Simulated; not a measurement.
# Calculations on HfH3O2Cl2F

Part 1: Relaxation

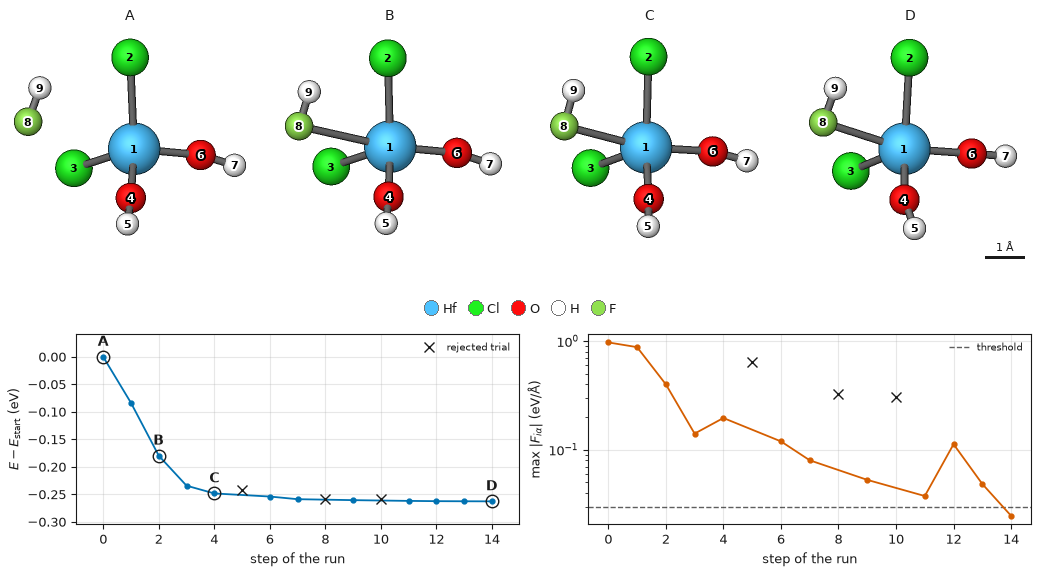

Frames of a relaxation of HfH3O2Cl2F, marked on the history of the run. Style: ball-and-stick. Shown at a tilt.

The run was meant to prepare an end point of a later path (reaction) calculation, from a guessed geometry; whether the relaxed structure still is that end point isn't judged here.

All numbers below come from an electronic-structure code, RKS B3LYP-D4/def2-SVP. Settings: no spin polarisation; force threshold 0.03 eV/Å; at most 50 steps.

Q: What happens along the run?

A: The atom that moves furthest after the best rigid fit is F8 (0.51 Å). By element the largest moves are F 0.51 Å, H 0.46 Å, O 0.29 Å, Hf 0.29 Å, Cl 0.11 Å. Some distances before and after: Hf1–F8 3.172 → 2.408 Å, Hf1–H9 3.283 → 2.647 Å, F8–H9 0.928 → 0.955 Å, Hf1–Cl2 2.491 → 2.467 Å. New bonds form, among them: Hf1–F8 (3.17 → 2.41 Å). Bond angles that change, for instance: Hf1–O4–H5 176.3° → 161.3°, Hf1–O6–H7 166.9° → 179.4°, Cl2–Hf1–O6 104.7° → 97.9°. After 11 accepted moves (14 points after the start) the energy has fallen by 0.263 eV. The largest force component goes from 0.97 to 0.025 eV/Å. The line search rejected the trial steps at points 5, 8, 10 of the run, counted from 0. The run took 48 s on 4 threads of Arm Neoverse V1, on a shared host, peak memory 0.33 GiB. From step 0 to 2: F8 moves most (0.35 Å), energy −0.180 eV. From step 2 to 4: H9 moves most (0.16 Å), energy −0.069 eV. From step 4 to 14: H5 moves most (0.17 Å), energy −0.014 eV.

Limits of the set-up: the start holds two separate molecules, 2.6 Å apart at their closest, whose relative position is a soft coordinate.

Part 2: Relaxation

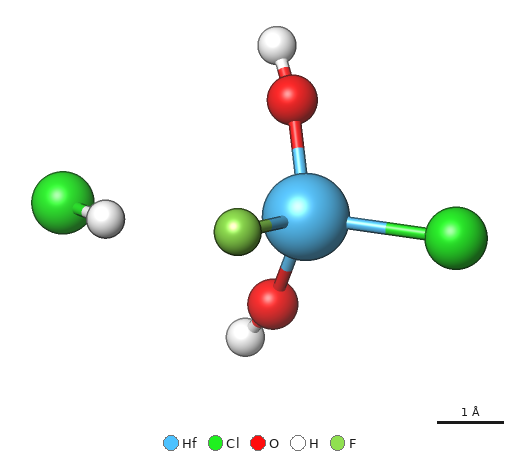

HfH₃O₂Cl₂F, before the relaxation. The picture is a ball-and-stick view, seen at a tilt.

The run was meant to prepare an end point of a later path (reaction) calculation, from a guessed geometry; whether the relaxed structure still is that end point isn't judged here.

Method: RKS B3LYP-D4/def2-SVP.

Input file:
```yaml
crystal:
  periodic: [false, false, false]
  atoms:
    - { symbol: Hf, position_ang: [0.390374, 0.219585, -0.449317] }
    - { symbol: Cl, position_ang: [-0.993686, 0.689523, 2.970782] }
    - { symbol: Cl, position_ang: [1.732433, 0.020433, -2.403237] }
    - { symbol: O, position_ang: [-1.06218, 1.401252, -0.844295] }
    - { symbol: H, position_ang: [-1.869111, 1.911326, -0.922699] }
    - { symbol: O, position_ang: [-0.186848, -1.534541, 0.056207] }
    - { symbol: H, position_ang: [-0.654813, -2.290981, 0.413383] }
    - { symbol: F, position_ang: [1.509093, 0.987263, 0.970534] }
    - { symbol: H, position_ang: [0.267238, 1.01924, 2.682643] }
basis:
  gaussian: { orbitals: def2-SVP }
hamiltonian:
  xc: b3lyp
  dispersion: d4
relax:
  f_tol: 0.03
  max_steps: 50
```

Command:
```bash
dft run input.yaml --threads 4 --pin off --max-ram 5120MiB --backend cpu --events-out ev --progress --plain --runs-dir out
```

Predict the outcome.

Answer. The atom that moves furthest after the best rigid fit is H9 (0.15 Å). Largest moves by element: H 0.15 Å, Cl 0.11 Å, F 0.09 Å, Hf 0.04 Å, O 0.04 Å. Some distances before and after: Hf1–H9 3.235 → 3.053 Å, Cl2–H9 1.335 → 1.301 Å, Hf1–F8 1.964 → 1.949 Å. Bond angles that change, for instance: Hf1–O6–H7 165.6° → 167.7°. After 5 geometry steps the energy has fallen by 3.66 kJ/mol. Largest force component: 1 eV/Å at the start, 0.0074 eV/Å at the end. Cost: 20 s on 4 threads of Arm Neoverse V1, with other jobs on the host, peak memory 0.33 GiB.

History of the run:

| step | E − E(0), kJ/mol | largest force component, eV/Å |
| --- | --- | --- |
| 0 | 0.00 | 0.9959 |
| 1 | -2.44 | 0.3529 |
| 2 | -3.07 | 0.4510 |
| 3 | -3.54 | 0.1128 |
| 4 | -3.62 | 0.0594 |
| 5 | -3.66 | 0.0074 |

The structure at the end:

```xyz
9

Hf    0.3775    0.2129   -0.4108
Cl   -0.9338    0.7725    2.9326
Cl    1.7563    0.0537   -2.3412
O    -1.0668    1.4033   -0.8077
H    -1.8858    1.8954   -0.8814
O    -0.2015   -1.5512    0.0519
H    -0.6518   -2.3365    0.3666
F     1.4592    0.9510    1.0325
H     0.2790    1.0218    2.5314
```

After the run, drawn alike:

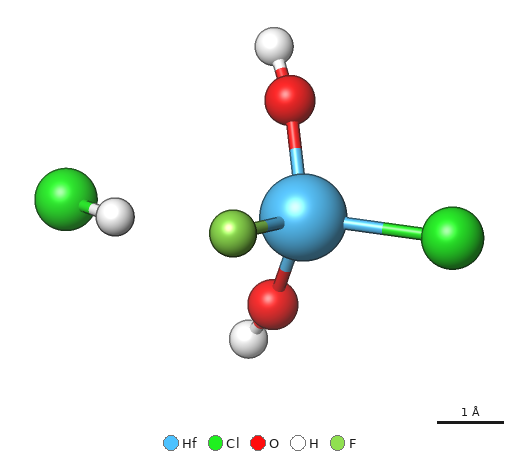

Part 3: Path

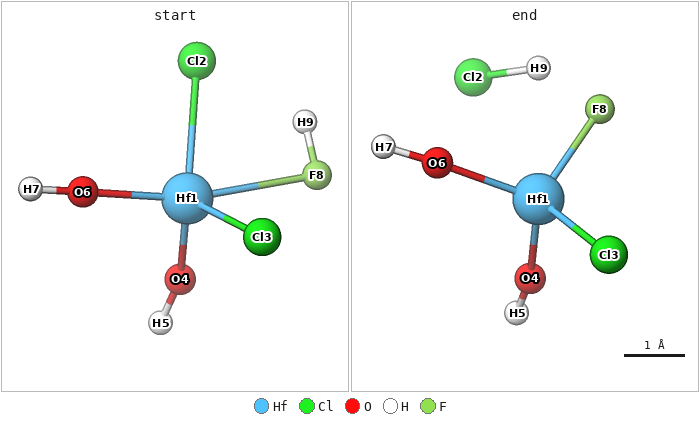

The two relaxed end points of a path for HfH₃O₂Cl₂F. A ball-and-stick model, seen at a tilt.

The calculation used an electronic-structure code, RKS B3LYP-D4/def2-SVP.

Set-up: 7 movable images; climbing image; force threshold 0.05 eV/Å; iteration limit 60.

Start:
```xyz
9

Hf    0.0102    0.0397    0.1521
Cl    0.0204   -0.0458    2.6179
Cl    2.0346   -0.3232   -1.0551
O    -1.1176    1.3815   -0.6193
H    -1.8160    1.7986   -1.1272
O    -0.9099   -1.5970   -0.1638
H    -1.3665   -2.4223   -0.3301
F     1.2183    1.9211    1.0461
H     1.0591    1.6705    1.9534
```

End:
```xyz
9

Hf    0.3685    0.1713   -0.4123
Cl   -0.8794    0.8547    2.9324
Cl    1.7215   -0.1086   -2.3472
O    -0.9800    1.4685   -0.8117
H    -1.7583    2.0227   -0.8856
O    -0.3448   -1.5389    0.0654
H    -0.8537   -2.2843    0.3876
F     1.5114    0.8322    1.0212
H     0.3473    1.0055    2.5244
```

> Predict the minimum-energy path and its barrier.

Forward barrier 0.280 eV, backward barrier 0.302 eV, with image 4 at the top; the reaction energy is −0.022 eV. Breaking: F8–H9 (0.95 → 1.20 at the top → 1.91 Å), Hf1–Cl2 (2.47 → 2.73 at the top → 3.63 Å). Forming: Cl2–H9 (2.11 → 1.52 at the top → 1.30 Å). The band is converged.

Energies of the converged images:

```
image  path (Å)  E (eV)
    0      0.00   0.000
    1      0.50   0.029
    2      1.00   0.092
    3      1.50   0.162
    4      2.02   0.280
    5      2.36   0.167
    6      2.71   0.056
    7      3.05  -0.003
    8      3.40  -0.022
```

The geometry at the top of the path:

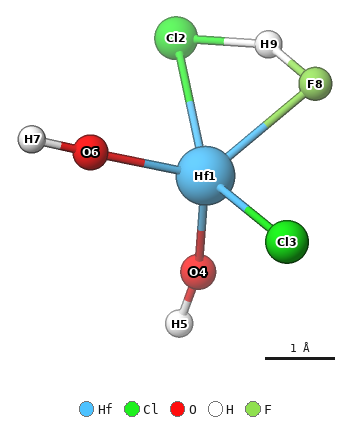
